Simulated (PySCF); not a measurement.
**C5H14F2N2Si: density, localisation and related maps**

```yaml
atoms:
  - { symbol: C, position_ang: [-2.5797, 1.3227, 1.4956] }
  - { symbol: C, position_ang: [-1.0837, 1.1568, 1.2434] }
  - { symbol: C, position_ang: [-0.7540, 0.3296, 0.0021] }
  - { symbol: C, position_ang: [-1.0334, 1.1354, -1.2423] }
  - { symbol: F, position_ang: [-0.9678, 0.3660, -2.3656] }
  - { symbol: F, position_ang: [-0.1051, 2.1130, -1.4268] }
  - { symbol: Si, position_ang: [1.0676, -0.2475, 0.0376] }
  - { symbol: N, position_ang: [1.2606, -1.0354, 1.5618] }
  - { symbol: N, position_ang: [1.2712, -1.3011, -1.3074] }
  - { symbol: C, position_ang: [2.4874, -2.0488, -1.5264] }
  - { symbol: H, position_ang: [-3.0637, 1.8814, 0.6980] }
  - { symbol: H, position_ang: [-3.0631, 0.3509, 1.5736] }
  - { symbol: H, position_ang: [-2.7429, 1.8603, 2.4266] }
  - { symbol: H, position_ang: [-0.6342, 0.6701, 2.1084] }
  - { symbol: H, position_ang: [-0.6151, 2.1373, 1.1433] }
  - { symbol: H, position_ang: [-1.4205, -0.5354, -0.0389] }
  - { symbol: H, position_ang: [-2.0193, 1.6258, -1.2587] }
  - { symbol: H, position_ang: [1.9761, 0.9014, 0.1258] }
  - { symbol: H, position_ang: [0.5774, -1.7185, 1.8483] }
  - { symbol: H, position_ang: [2.1797, -1.3559, 1.8151] }
  - { symbol: H, position_ang: [0.8310, -1.0578, -2.1823] }
  - { symbol: H, position_ang: [3.2535, -1.4637, -2.0450] }
  - { symbol: H, position_ang: [2.2765, -2.9425, -2.1160] }
  - { symbol: H, position_ang: [2.8899, -2.3528, -0.5626] }
```

Geometry: GFN2-xTB.

Method: PBE0/pcSseg-1, SCF density, gas phase, non-relativistic (PySCF 2.14.0).

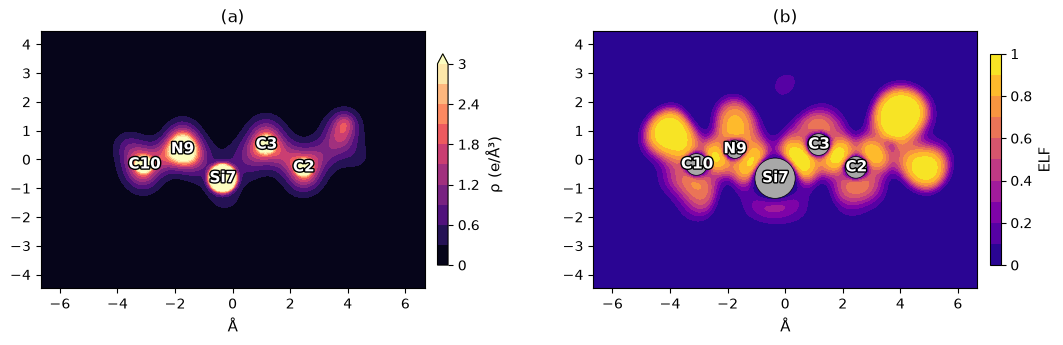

Figure 1. (a) electron density; (b) electron localisation function on the plane of atoms C3, Si7 and N9. Grey discs cover the atomic cores in the ELF map.

> What do the fields say about this system?

The plane passes through C, Si and N nuclei.
C–N (1.44 Å): the density is about 1.9 e/Å³ at the midpoint; the ELF peaks at about 0.95 between the atoms; a shared electron pair.
C–C (1.53 Å): ρ is about 1.6 e/Å³ halfway; the ELF peaks at about 0.95 between the atoms; a shared electron pair.
Si–N (1.72 Å): the density is about 1.1 e/Å³ at the midpoint; the ELF peaks at about 0.90 between the atoms: a shared but strongly polarised pair.
C–Si (1.91 Å): the density is about 0.92 e/Å³ at the midpoint; the ELF peaks at about 0.95 between the atoms (localised, covalent bonding).

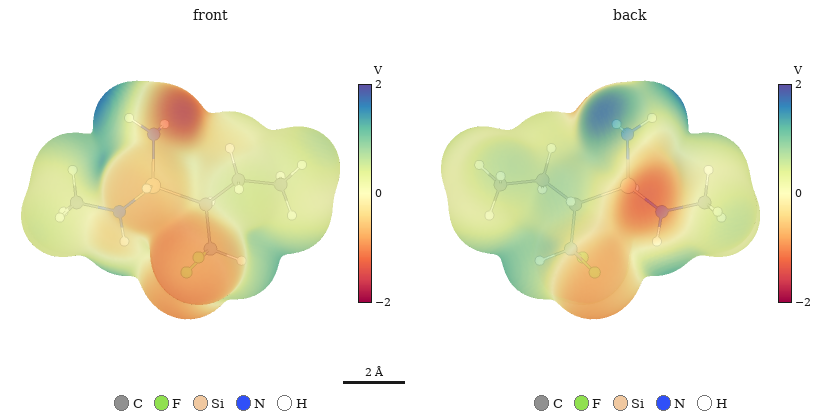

Figure 2. The electrostatic potential painted on the density surface at 0.002 e/bohr³, seen from the front and from behind; the colour scale runs from red (negative) to blue (positive).

> Where is the surface potential most negative and most positive?

The most negative region (about −1.3 V) lies over N8, the most positive (about +1.6 V) over H19 and H20. N8 is a likely acceptor of a hydrogen bond.

> How polar is the molecule by this calculation?

Its dipole moment is 2.03 D.

The PBE0/pcSseg-1 NMR shielding run behind this (24 atoms in its input) needed 2.4 min of wall time on one thread of Arm Neoverse N1, with a peak memory of 1.1 GiB. The host was shared with other jobs, which can slow a run.
